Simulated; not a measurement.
Run report: Al₁₆Ru, geometry relaxation (part 2 of 2)

The same run, continued: Al₁₆Ru (slab, 17 atoms in the cell); DFT r2SCAN-D3(BJ), scalar-relativistic, plane waves, PAW, PAW set soft_1, no spin polarisation; cutoff 500 eV, 3×3×1 k-mesh, Gaussian smearing of 0.15 eV. The input holds or restrains some coordinates. It belongs to a series of runs on one base structure; here: end point A relaxed.

Geometry of the input (Å; fractional positions):
```
5.7276  0.0000  0.0000
2.8638  4.9602  0.0000
0.0000  0.0000  18.0148
Al 0.0000  0.0000  0.0555
Al 0.5000  0.0000  0.0555
Al -0.0000  0.5000  0.0555
Al 0.5000  0.5000  0.0555
Al 0.1667  0.1667  0.1853
Al 0.6667  0.1667  0.1853
Al 0.1667  0.6667  0.1853
Al 0.6667  0.6667  0.1853
Al -0.1667  0.3333  0.3151
Al 0.3333  0.3333  0.3151
Al -0.1667  0.8333  0.3151
Al 0.3333  0.8333  0.3151
Al 0.0000  0.0000  0.4449
Al 0.5000  0.0000  0.4449
Al -0.0000  0.5000  0.4449
Al 0.5000  0.5000  0.4449
Ru 0.0054  0.2514  0.5759
```

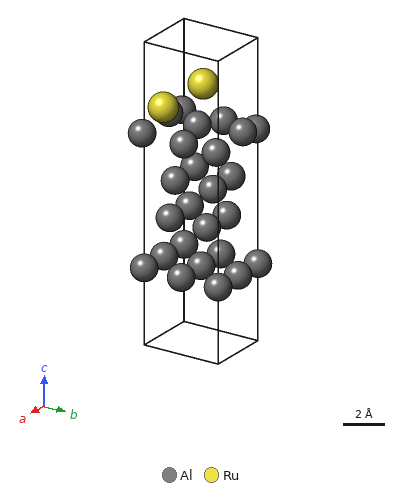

Figure 1. The geometry at step 6 of the log (spheres-only view of the cell of the calculation, with the vacuum cut short, seen slightly off an axis).

Output, continued:
```
--- Per-component energies (eV) ---
  E_band       = -449.688633
  E_kinetic    = 817.526194
[...]
  E_local      = -9363.456273  (includes V_loc(G=0)·N_el)
  E_nonlocal   = 574.981293
  E_hartree    = 4283.425502
  E_xc         = -714.701536
  E_vxc        = -729.621928  (∫ρ·V_xc dr)
  E_paw        = -11121.778200  (= ΣΔE_a)
  E_vpaw       = -353.373461  (= ΣTr[D̂ρ^β])
  E_aug_tail   = 0.000653  (compensation charges beyond the density's cutoff)
  E_vtau       = 37.405821  (kinetic-family band-sum trace: ∫τ·v_τ [+ j·A + Jᵃ·Aᵃ] dr)
  E_ewald      = 992.130169
  E_disp       = -2.056580  (pairwise vdW)
  E_core_change = -1.272682  (= ΣΔE_core)
  E_smearing   = -0.037738  (= −TS)
  E_closure    = 0.000000  (closes the sum)
  Σ components = -14535.239200   (vs F -14535.239200, Δ=0.00e0)
--- Forces (eV/Å), atoms counted from 1 ---
  atom   1  Al     0.05171336     0.12237267    -0.02463155
  atom   2  Al    -0.03697725     0.02131032     0.06542919
  atom   3  Al    -0.08018561    -0.10599482    -0.02462890
  atom   4  Al     0.06764468    -0.03908419    -0.01135863
  atom   5  Al    -0.00008933     0.00003370     0.00187400
  atom   6  Al    -0.00143766    -0.00019191     0.00045542
  atom   7  Al    -0.00167477     0.00096913     0.00062065
  atom   8  Al    -0.00053781     0.00135769     0.00047123
  atom   9  Al     0.00275586    -0.00154536     0.00145443
  atom  10  Al    -0.00003619    -0.00210034    -0.00316675
  atom  11  Al     0.00090804    -0.00058776    -0.00307851
  atom  12  Al     0.00180802     0.00116628    -0.00302694
  atom  13  Al    -0.00618697    -0.00255158    -0.00298568
  atom  14  Al     0.00045099    -0.00012090     0.00022516
  atom  15  Al    -0.00113739     0.00675704    -0.00268638
  atom  16  Al    -0.00077962     0.00045187    -0.00144134
  atom  17  Ru     0.00378318    -0.00225326     0.00635669
  max |Σ_I F_I| component: 1.18e-4 eV/Å
--- Band table (eV; the first three rows and the last of 5) ---
  k-point 0: bands = ["-70.6526", "-40.1417", "-39.9707", "-39.8885", "-8.6302", "-7.3987", "-5.6754", "-3.3175", "-2.5468", "-2.5397", "-2.4384", "-2.3787", "-2.3418", "-2.3209", "-1.5522", "-1.5291", "-1.4407", "-1.3335", "-1.2953", "-1.0966", "-0.6918", "-0.2851", "-0.1092", "0.0575", "0.1806", "0.3231", "0.8267", "1.3615", "1.6543", "1.6887", "2.0563", "2.1604", "2.7074", "3.0355", "3.5197", "3.6101", "3.6318", "3.6815", "3.8419", "4.4668", "4.9484", "5.2432", "5.3429", "5.6277", "5.7464", "5.7638", "6.6887", "7.0405", "7.7234"]
  k-point 1: bands = ["-70.6526", "-40.1417", "-39.9707", "-39.8885", "-7.9255", "-6.7042", "-5.8316", "-4.9927", "-4.6428", "-3.7949", "-3.7286", "-2.9977", "-2.7774", "-2.5780", "-2.4401", "-1.1889", "-0.9934", "-0.6538", "-0.3302", "0.1337", "0.2197", "0.5319", "0.6785", "0.9079", "1.0664", "1.5790", "1.6845", "1.8130", "2.0870", "2.3931", "2.5028", "2.6219", "3.0972", "3.5254", "3.6703", "3.8162", "3.9151", "4.1637", "4.3693", "4.4656", "5.0074", "5.2845", "5.4312", "5.4700", "5.7394", "6.2728", "6.5198", "7.0315", "7.2412"]
  k-point 2: bands = ["-70.6526", "-40.1417", "-39.9707", "-39.8885", "-7.9271", "-6.7109", "-5.8246", "-5.0041", "-4.6033", "-3.7708", "-3.7650", "-2.9968", "-2.6671", "-2.6360", "-2.4962", "-1.1300", "-1.0610", "-0.6472", "-0.2964", "0.1486", "0.1724", "0.5564", "0.7076", "0.9791", "0.9877", "1.4214", "1.6976", "1.9271", "2.0558", "2.2923", "2.5146", "2.5196", "3.0668", "3.4759", "3.7435", "3.8490", "3.8625", "4.1595", "4.4236", "4.5772", "5.1094", "5.2600", "5.5370", "5.6283", "5.6815", "6.1214", "6.4167", "7.0410", "7.3070"]
  k-point 4: bands = ["-70.6526", "-40.1417", "-39.9707", "-39.8885", "-6.5926", "-6.5363", "-6.4577", "-5.4361", "-5.3271", "-5.1772", "-3.6772", "-3.6292", "-3.5660", "-1.3799", "-1.2755", "-1.1857", "-0.5128", "-0.4079", "-0.4017", "0.2101", "0.2867", "0.3497", "0.9344", "0.9871", "1.0715", "1.1015", "1.3305", "1.8416", "1.8991", "1.9659", "2.4175", "3.2366", "3.8107", "3.8807", "4.2535", "4.4348", "5.2765", "5.3577", "5.4063", "5.5064", "5.5379", "5.6636", "5.7791", "5.9264", "6.0671", "6.5436", "6.6034", "6.7601", "6.8144"]
--- Relaxed structure (10 steps of the walk, 10 accepted, 0 SCFs on fresh bases) ---
  F+E_penalty+E_count = -14535.23919985 eV   max|allowed force component| = 6.714e-3 eV/Å
  atoms:
    - { symbol: Al, position: [0.0, 0.0, 0.05550989999999999] }
    - { symbol: Al, position: [0.49999999999999994, 0.0, 0.05550989999999999] }
    - { symbol: Al, position: [0.0, 0.49999999999999994, 0.05550989999999999] }
    - { symbol: Al, position: [0.5, 0.49999999999999994, 0.05550989999999999] }
    - { symbol: Al, position: [0.16721720427445463, 0.1663828446373645, 0.182434422052975] }
    - { symbol: Al, position: [0.6632475634607335, 0.17009141204190817, 0.1800013342007377] }
    - { symbol: Al, position: [0.16808368438285048, 0.6659498231977741, 0.18260088500286567] }
    - { symbol: Al, position: [0.6632461819773805, 0.6666447980245395, 0.18000321931455313] }
    - { symbol: Al, position: [-0.16885949891097932, 0.33441114616843004, 0.3036706844617577] }
    - { symbol: Al, position: [0.34027792538591645, 0.3262608418826465, 0.31213437489688173] }
    - { symbol: Al, position: [-0.1737699650830082, 0.8368778643932928, 0.30257982086486085] }
    - { symbol: Al, position: [0.3402613499713791, 0.8334342152872153, 0.3121395420057156] }
    - { symbol: Al, position: [-0.037550386943290485, -0.01032012253107347, 0.4270817083143298] }
    - { symbol: Al, position: [0.3870293487148637, 0.05643110014664537, 0.4657077372368378] }
    - { symbol: Al, position: [-0.03747779328073214, 0.5477747705592814, 0.4270598482417062] }
    - { symbol: Al, position: [0.491474456775949, 0.5042406720484727, 0.44181176279784445] }
    - { symbol: Ru, position: [-0.09679783660958546, 0.298412352524006, 0.5158699321142226] }
```

Trajectory as extended XYZ (Å, eV, eV/Å), 6 of the 10 frames kept, from step=1 to step=10:
```
17
Lattice="5.7276 0.0000 0.0000 2.8638 4.9602 0.0000 0.0000 0.0000 18.0148" Properties=species:S:1:pos:R:3:forces:R:3 step=1 energy=-14531.92872
Al    0.0000    0.0000    1.0000   -0.0070  -0.0238   0.1371
Al    2.8638    0.0000    1.0000   -0.0069   0.0025   0.1496
Al    1.4319    2.4801    1.0000    0.0166   0.0190   0.1364
Al    4.2957    2.4801    1.0000   -0.0039   0.0027   0.1170
Al    1.4319    0.8267    3.3383   -0.0137   0.0081   0.0438
Al    4.2957    0.8267    3.3383    0.0335   0.0115  -0.0763
Al    2.8638    3.3068    3.3383   -0.0333   0.0182  -0.1501
Al    5.7276    3.3068    3.3383    0.0080  -0.0340  -0.0751
Al    0.0000    1.6534    5.6765   -0.0326   0.0181   0.0491
Al    2.8638    1.6534    5.6765    0.0245  -0.0295   0.0515
Al    1.4319    4.1335    5.6765   -0.0045   0.0021  -0.0258
Al    4.2957    4.1335    5.6765    0.0382  -0.0052   0.0520
Al    0.0000    0.0000    8.0148    0.2333   0.3865   1.4822
Al    2.8638    0.0000    8.0148   -0.3356   0.1979   0.5772
Al    1.4319    2.4801    8.0148   -0.2057  -0.3762   1.4991
Al    4.2957    2.4801    8.0148    0.3083  -0.1773   0.5235
Ru    0.7511    1.2472   10.3748   -0.0192  -0.0206  -4.4893
17
Lattice="5.7276 0.0000 0.0000 2.8638 4.9602 0.0000 0.0000 0.0000 18.0148" Properties=species:S:1:pos:R:3:forces:R:3 step=3 energy=-14533.76463
Al    0.0000    0.0000    1.0000    0.0284   0.0210   0.1910
Al    2.8638    0.0000    1.0000   -0.0440   0.0245   0.2663
Al    1.4319    2.4801    1.0000   -0.0043  -0.0344   0.1898
Al    4.2957    2.4801    1.0000    0.0158  -0.0089   0.2304
Al    1.4309    0.8273    3.3427   -0.0151   0.0082   0.0132
Al    4.2993    0.8288    3.3339    0.0426   0.0299  -0.0130
Al    2.8612    3.3082    3.3277   -0.0244   0.0138  -0.0507
Al    5.7276    3.3028    3.3340   -0.0040  -0.0507  -0.0127
Al   -0.0012    1.6540    5.6841   -0.0088   0.0035  -0.0275
Al    2.8658    1.6523    5.6893    0.0302  -0.0039   0.1289
Al    1.4337    4.1326    5.6856    0.0375  -0.0187   0.1234
Al    4.2976    4.1325    5.6896    0.0174  -0.0214   0.1331
Al    0.0048    0.0075    8.1066   -0.1514  -0.2807   0.2926
Al    2.8286    0.0210    8.0718   -0.4253   0.2532   0.5126
Al    1.4304    2.4765    8.1019    0.1976   0.3237   0.2231
Al    4.3274    2.4621    8.0657    0.3567  -0.2005   0.4384
Ru    0.7469    1.2424    9.9850   -0.0488  -0.0586  -2.6392
17
Lattice="5.7276 0.0000 0.0000 2.8638 4.9602 0.0000 0.0000 0.0000 18.0148" Properties=species:S:1:pos:R:3:forces:R:3 step=5 energy=-14534.80292
Al    0.0000    0.0000    1.0000    0.0648   0.1027   0.2141
Al    2.8638    0.0000    1.0000   -0.0632   0.0361   0.3632
Al    1.4319    2.4801    1.0000   -0.0567  -0.1074   0.2123
Al    4.2957    2.4801    1.0000    0.0540  -0.0310   0.4124
Al    1.4352    0.8248    3.3508    0.0056  -0.0032  -0.0557
Al    4.3020    0.8348    3.3341   -0.0189   0.0012  -0.0415
Al    2.8513    3.3141    3.3424    0.0080  -0.0040  -0.0304
Al    5.7239    3.2975    3.3345   -0.0101   0.0173  -0.0404
Al    0.0032    1.6514    5.6397    0.0303  -0.0159  -0.1934
Al    2.8928    1.6473    5.6971    0.0730  -0.0556   0.0088
Al    1.4243    4.1395    5.6798   -0.0408   0.0282  -0.0898
Al    4.3156    4.1123    5.6989    0.0845  -0.0346   0.0110
Al   -0.0664   -0.0829    7.9545   -0.2237  -0.5381  -0.4780
Al    2.7065    0.0929    8.1640   -0.4635   0.2693   0.3824
Al    1.4729    2.5842    7.9461    0.3474   0.4462  -0.4610
Al    4.4218    2.4084    8.1448    0.3492  -0.1964   0.3348
Ru    0.7294    1.2403    9.5907   -0.1396   0.0850  -0.5532
17
Lattice="5.7276 0.0000 0.0000 2.8638 4.9602 0.0000 0.0000 0.0000 18.0148" Properties=species:S:1:pos:R:3:forces:R:3 step=6 energy=-14535.10363
Al    0.0000    0.0000    1.0000    0.0700   0.1214   0.1556
Al    2.8638    0.0000    1.0000   -0.0452   0.0261   0.2927
Al    1.4319    2.4801    1.0000   -0.0701  -0.1209   0.1547
Al    4.2957    2.4801    1.0000    0.0534  -0.0303   0.3479
Al    1.4401    0.8222    3.3318    0.0050  -0.0024  -0.0415
Al    4.2964    0.8349    3.3087   -0.0083   0.0195  -0.0642
Al    2.8545    3.3126    3.3347    0.0453  -0.0261  -0.0404
Al    5.7213    3.3029    3.3093   -0.0204  -0.0018  -0.0639
Al    0.0220    1.6413    5.5765    0.0534  -0.0278  -0.0847
Al    2.9262    1.6299    5.6835    0.0802  -0.0600  -0.0632
Al    1.4128    4.1472    5.6142   -0.0463   0.0247  -0.2677
Al    4.3476    4.0924    5.6856    0.0951  -0.0399  -0.0641
Al   -0.1062   -0.1504    7.8145    0.1546   0.1005  -0.1304
Al    2.5947    0.1575    8.2485    0.0036  -0.0030  -0.0764
Al    1.5107    2.6501    7.8094   -0.0079  -0.1844  -0.1313
Al    4.5072    2.3598    8.2105   -0.1090   0.0636  -0.1393
Ru    0.6792    1.2667    9.4043   -0.2534   0.1405   0.2184
17
Lattice="5.7276 0.0000 0.0000 2.8638 4.9602 0.0000 0.0000 0.0000 18.0148" Properties=species:S:1:pos:R:3:forces:R:3 step=8 energy=-14535.23608
Al    0.0000    0.0000    1.0000    0.0730   0.1119  -0.0384
Al    2.8638    0.0000    1.0000   -0.0193   0.0114   0.0611
Al    1.4319    2.4801    1.0000   -0.0604  -0.1187  -0.0387
Al    4.2957    2.4801    1.0000    0.0823  -0.0470   0.0030
Al    1.4602    0.8106    3.2844   -0.0028   0.0017   0.0001
Al    4.3097    0.8312    3.2440   -0.0017   0.0067   0.0052
Al    2.8911    3.2914    3.2866    0.0130  -0.0075   0.0026
Al    5.7310    3.2930    3.2442   -0.0069  -0.0021   0.0053
Al    0.0416    1.6298    5.4720   -0.0384   0.0221  -0.0004
Al    2.9284    1.5910    5.6231    0.0017   0.0147  -0.0246
Al    1.4441    4.1273    5.4492   -0.0058   0.0032   0.0248
Al    4.3823    4.1100    5.6234   -0.0121  -0.0098  -0.0234
Al   -0.1893   -0.0867    7.6941    0.0053   0.0633   0.0293
Al    2.4292    0.2510    8.3978    0.0009  -0.0011   0.0011
Al    1.4131    2.6870    7.6921   -0.0520  -0.0348   0.0308
Al    4.3127    2.4706    7.9464    0.0251  -0.0140   0.0284
Ru    0.3496    1.4529    9.2934   -0.0019   0.0001  -0.0663
17
Lattice="5.7276 0.0000 0.0000 2.8638 4.9602 0.0000 0.0000 0.0000 18.0148" Properties=species:S:1:pos:R:3:forces:R:3 step=10 energy=-14535.23920
Al    0.0000    0.0000    1.0000    0.0517   0.1224  -0.0246
Al    2.8638    0.0000    1.0000   -0.0370   0.0213   0.0654
Al    1.4319    2.4801    1.0000   -0.0802  -0.1060  -0.0246
Al    4.2957    2.4801    1.0000    0.0676  -0.0391  -0.0113
Al    1.4342    0.8253    3.2865   -0.0001   0.0000   0.0018
Al    4.2859    0.8437    3.2427   -0.0015  -0.0002   0.0004
Al    2.8698    3.3033    3.2895   -0.0017   0.0010   0.0006
Al    5.7079    3.3067    3.2427   -0.0006   0.0014   0.0004
Al   -0.0095    1.6588    5.4706    0.0027  -0.0015   0.0015
Al    2.8833    1.6183    5.6230    0.0000  -0.0021  -0.0032
Al    1.4014    4.1511    5.4509    0.0009  -0.0006  -0.0031
Al    4.3356    4.1340    5.6231    0.0018   0.0012  -0.0030
Al   -0.2446   -0.0512    7.6938   -0.0062  -0.0025  -0.0029
Al    2.3783    0.2799    8.3896    0.0004  -0.0001   0.0003
Al    1.3541    2.7171    7.6934   -0.0011   0.0067  -0.0026
Al    4.2590    2.5011    7.9592   -0.0008   0.0005  -0.0014
Ru    0.3002    1.4802    9.2933    0.0038  -0.0023   0.0064
```

Summary:

```json
{"quantity": "outcome", "value": "converged under the restraints of the input"}
{"quantity": "electrons treated", "value": "64"}
{"quantity": "free energy", "value": "−14535.2392 eV"}
{"quantity": "Fermi energy", "value": "2.964 eV"}
{"quantity": "final volume", "value": "511.80 Å³"}
{"quantity": "largest force (length of the vector) at the end, held atoms and coordinates included", "value": "0.135 eV/Å"}
{"quantity": "hardware", "value": "2 threads of Arm Neoverse V2, 24 GiB of memory available, shared host"}
{"quantity": "wall time", "value": "5.5 min (CPU time 11 min)"}
{"quantity": "peak memory", "value": "1.7 GiB"}
```

Notes:

Notes on the run: the dispersion correction has no parameters fitted for this combination and takes those fitted for r2SCAN with other terms.
